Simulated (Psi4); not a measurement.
**HSE06/def2-SVPD run of Na2H2O2 ((NaOH)2 ring)**

Aim: the vertical electron affinity of Na2H2O2 ((NaOH)2 ring) at HSE06/def2-SVPD, from 2 runs. 

The results are computed with Psi4 1.11.

1 further run of the same task is left out (set aside as unsound or not needed).

### 1 The structure to begin with

Na2H2O2 has 6 atoms, charge 0, and is taken as a singlet. Geometry: a GFN2-xTB relaxation, a rough one for these elements and not checked as a minimum.

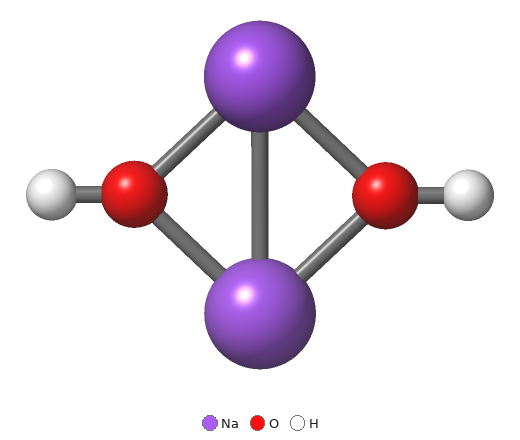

Viewed from a chosen angle; sodium purple, oxygen red, hydrogen white.

### 2 Energy and forces at HSE06/def2-SVPD

The input, run.py:

```python
import numpy as np
from ase.calculators.psi4 import Psi4
from ase import Atoms

mol = Atoms(['Na', 'O', 'Na', 'O', 'H', 'H'], positions=[
    [0.665710, -0.962240, -0.754340],
    [1.291060, 0.517460, 0.470170],
    [-0.667550, 0.957950, 0.760030],
    [-1.290950, -0.520290, -0.465710],
    [2.135000, 0.876180, 0.767190],
    [-2.133270, -0.869070, -0.777330],
])
calc = Psi4(atoms=mol, method='hse06', basis='def2-SVPD', memory='1600MB', num_threads=1, charge=0, multiplicity=1, label='psi4-calc', reference='rks')
calc.psi4.set_options({'puream': True, 'e_convergence': 1e-09, 'd_convergence': 1e-08, 'scf_type': 'pk', 'dft_radial_points': 99, 'dft_spherical_points': 590})
mol.calc = calc

forces = mol.get_forces()
print(f'energy: {mol.get_potential_energy():.6f} eV')
print('forces / eV A^-1')
print(np.round(forces, 5))
```

Run with:

```sh
$ python run.py
```

psi4-calc.dat:

```text
[...]
  Running in c1 symmetry.
[...]
  Nuclear repulsion =  145.955098706503804
[...]
  Multiplicity = 1
[...]
  Nalpha       = 20
  Nbeta        = 20
[...]
    Number of basis functions: 98
[...]
   @RKS iter   1:  -475.10232413472283   -2.87592e-01   1.32098e-02 ADIIS/DIIS
[...]
   @RKS iter  11:  -475.80363029733115   -9.20863e-12   5.21542e-09 DIIS
[...]
    Orbital Energies [Eh]
    ---------------------
    Doubly Occupied:
       1A    -38.482490     2A    -38.482240     3A    -19.082585
       4A    -19.082544     5A     -2.173056     6A     -2.172605
       7A     -1.093232     8A     -1.089025     9A     -1.088390
      10A     -1.087423    11A     -1.085946    12A     -1.084498
      13A     -0.843631    14A     -0.839993    15A     -0.370462
      16A     -0.345076    17A     -0.226957    18A     -0.217067
      19A     -0.216436    20A     -0.206194
[...]
  @RKS Final Energy:  -475.80363029733115
   => Energetics <=
    Nuclear Repulsion Energy =            145.9550987065038044
    One-Electron Energy =                -959.1987856565745005
    Two-Electron Energy =                 373.3832040118194868
    DFT Exchange-Correlation Energy =     -35.9431473590799584
    Empirical Dispersion Energy =           0.0000000000000000
    VV10 Nonlocal Energy =                  0.0000000000000000
    Total Energy =                       -475.8036302973311535
[...]
 Multipole Moments:
 ------------------------------------------------------------------------------------
     Multipole            Electronic (a.u.)      Nuclear  (a.u.)        Total (a.u.)
 ------------------------------------------------------------------------------------
 L = 1.  Multiply by 2.5417464519 to convert [e a0] to [Debye]
 Dipole X            :         -0.0058522            0.0033500           -0.0025022
 Dipole Y            :         -0.0081937            0.0106880            0.0024943
 Dipole Z            :          0.0094458           -0.0148397           -0.0053939
 Magnitude           :                                                    0.0064480
[...]
  -Total Gradient:
     Atom            X                  Y                   Z
    ------   -----------------  -----------------  -----------------
       1       -0.007466308898     0.011794820053     0.009302579181
       2       -0.029688023589    -0.013123067565    -0.011146825405
       3        0.007118824393    -0.011820915227    -0.009385761920
       4        0.029591501585     0.012801386109     0.011386392415
       5        0.007908309622     0.003515361258     0.002663144934
       6       -0.007463474507    -0.003168589406    -0.002819031256
[...]
```

On the terminal:

```text
energy: -12947.276256 eV
forces / eV A^-1
[[ 0.38393 -0.60651 -0.47836]
 [ 1.52662  0.67482  0.57319]
 [-0.36606  0.60786  0.48264]
 [-1.52166 -0.65827 -0.58551]
 [-0.40666 -0.18077 -0.13694]
 [ 0.38379  0.16294  0.14496]]
```

Run time: 43 s. Hardware: 1 thread of Intel Xeon 6975P-C (Granite Rapids), shared host; peak memory 0.9 GiB.

### 3 The doublet anion

The input, h2na2o2.py:

```python
import psi4

psi4.set_memory(1600000000)
psi4.set_num_threads(1)
psi4.set_output_file('output.dat', False)

mol = psi4.geometry("""
-1 2
Na     0.665710    -0.962240    -0.754340
O      1.291060     0.517460     0.470170
Na    -0.667550     0.957950     0.760030
O     -1.290950    -0.520290    -0.465710
H      2.135000     0.876180     0.767190
H     -2.133270    -0.869070    -0.777330
symmetry c1
no_reorient
no_com
""")

options = {'basis': 'def2-SVPD', 'reference': 'uks', 'puream': True, 'e_convergence': 1e-09, 'd_convergence': 1e-08, 'scf_type': 'pk', 'dft_radial_points': 99, 'dft_spherical_points': 590, 'maxiter': 200}
psi4.set_options(options)

result, w = psi4.gradient('hse06', molecule=mol, return_wfn=True)
psi4.oeprop(w, 'QUADRUPOLE', 'MULLIKEN_CHARGES', 'WIBERG_LOWDIN_INDICES')
print('gradient / Eh bohr^-1')
print(result.np.round(6))
print(f'energy = {w.energy():.10f} Eh')
for k, v in sorted(psi4.core.scalar_variables().items()):
    print(f'{k:45s} {v:18.10f}')
```

Run with:

```sh
$ python h2na2o2.py
```

output.dat, cut to the lines that bear on the results:

```text
[...]
  Running in c1 symmetry.
[...]
  Nuclear repulsion =  145.955098706503804
[...]
  Multiplicity = 2
[...]
  Nalpha       = 21
  Nbeta        = 20
[...]
    Number of basis functions: 98
[...]
   @UKS iter   1:  -474.95076516182468   -1.36033e-01   1.37384e-02 ADIIS/DIIS
[...]
   @UKS iter  17:  -475.79880123423970   -3.78577e-11   7.72060e-09 DIIS
[...]
   @S^2 Observed:                7.502465177E-01
[...]
  @UKS Final Energy:  -475.79880123423970
   => Energetics <=
    Nuclear Repulsion Energy =            145.9550987065038044
    One-Electron Energy =                -964.3140563663768035
    Two-Electron Energy =                 378.5771860021097837
    DFT Exchange-Correlation Energy =     -36.0170295764765100
    Empirical Dispersion Energy =           0.0000000000000000
    VV10 Nonlocal Energy =                  0.0000000000000000
    Total Energy =                       -475.7988012342397042
[...]
  -Total Gradient:
     Atom            X                  Y                   Z
    ------   -----------------  -----------------  -----------------
       1       -0.009638313674     0.014981024375     0.011825412831
       2       -0.031773009580    -0.013906409018    -0.011920596488
       3        0.009306851109    -0.015014240584    -0.011896287912
       4        0.031667587962     0.013605469436     0.012120104115
       5        0.007607002389     0.003345095868     0.002556012406
       6       -0.007169300137    -0.003012124443    -0.002684340868
[...]
 Multipole Moments:
 ------------------------------------------------------------------------------------
     Multipole            Electronic (a.u.)      Nuclear  (a.u.)        Total (a.u.)
 ------------------------------------------------------------------------------------
 L = 1.  Multiply by 2.5417464519 to convert [e a0] to [Debye]
[...]
  Mulliken Charges: (a.u.)
   Center  Symbol    Alpha    Beta     Spin     Total
       1    NA     5.54882  5.02256  0.52625  0.42862
       2     O     4.40894  4.44638 -0.03744 -0.85532
       3    NA     5.54972  5.02268  0.52704  0.42760
       4     O     4.40821  4.44597 -0.03776 -0.85418
       5     H     0.54192  0.53103  0.01089 -0.07295
       6     H     0.54239  0.53138  0.01102 -0.07377
   Total alpha = 21.00000, Total beta = 20.00000, Total charge = -1.00000
  Wiberg Bond Indices using Orthogonal Lowdin Orbitals:
[...]
```

Standard output:

```text
gradient / Eh bohr^-1
[[-0.009638  0.014981  0.011825]
 [-0.031773 -0.013906 -0.011921]
 [ 0.009307 -0.015014 -0.011896]
 [ 0.031668  0.013605  0.01212 ]
 [ 0.007607  0.003345  0.002556]
 [-0.007169 -0.003012 -0.002684]]
energy = -475.7988012342 Eh
CURRENT ENERGY                                   -475.7988012342
CURRENT REFERENCE ENERGY                         -475.7988012342
DD SOLVATION ENERGY                                 0.0000000000
DFT FUNCTIONAL TOTAL ENERGY                      -475.7988012342
DFT TOTAL ENERGY                                 -475.7988012342
DFT VV10 ENERGY                                     0.0000000000
DFT XC ENERGY                                     -36.0170295765
GRID ELECTRONS ALPHA                               20.9999944661
GRID ELECTRONS BETA                                19.9999986680
GRID ELECTRONS TOTAL                               40.9999931341
NUCLEAR REPULSION ENERGY                          145.9550987065
ONE-ELECTRON ENERGY                              -964.3140563664
PCM POLARIZATION ENERGY                             0.0000000000
PE ENERGY                                           0.0000000000
SCF ITERATION ENERGY                             -475.7988012342
SCF ITERATIONS                                     17.0000000000
SCF TOTAL ENERGY                                 -475.7988012342
TWO-ELECTRON ENERGY                               378.5771860021
XC GRID RADIAL POINTS                              99.0000000000
XC GRID SPHERICAL POINTS                          590.0000000000
XC GRID TOTAL POINTS                           333722.0000000000
```

Wall time 73 s (1 thread of Intel Xeon 6975P-C (Granite Rapids), shared host); peak memory 0.9 GiB.

### 4 Outcome

At HSE06/def2-SVPD:

| quantity | value |
| --- | --- |
| singlet Na2H2O2: total energy | -475.80363 Eh |
| singlet Na2H2O2: dipole moment | 0.02 D |
| singlet Na2H2O2: HOMO energy | -5.61 eV |
| singlet Na2H2O2: LUMO energy | -0.71 eV |
| singlet Na2H2O2: HOMO–LUMO gap | 4.90 eV |
| singlet Na2H2O2: largest force on an atom | 1.765 eV/Å |
| doublet anion: total energy | -475.79880 Eh |
| doublet anion: HOMO energy (highest over α and β) | 1.26 eV |
| doublet anion: LUMO energy (lowest over α and β) | 1.36 eV |
| doublet anion: ⟨S²⟩ | 0.750 |
| doublet anion: largest force on an atom | 1.886 eV/Å |
| vertical electron affinity (to the doublet anion) | -0.131 eV |

The anion lies 0.13 eV (3.0 kcal/mol) above the neutral: the electron isn't bound at this level, and such a value depends on the basis. The largest force (singlet Na2H2O2) is 1.76 eV/Å: the shape isn't a stationary point for this species at this level. Mulliken charges (doublet anion) run from -0.86 on O2 to +0.43 on Na1; in a basis this large or diffuse they mean little. The HOMO (doublet anion) lies at positive energy, 1.26 eV; only total energies tell whether the electron is bound.
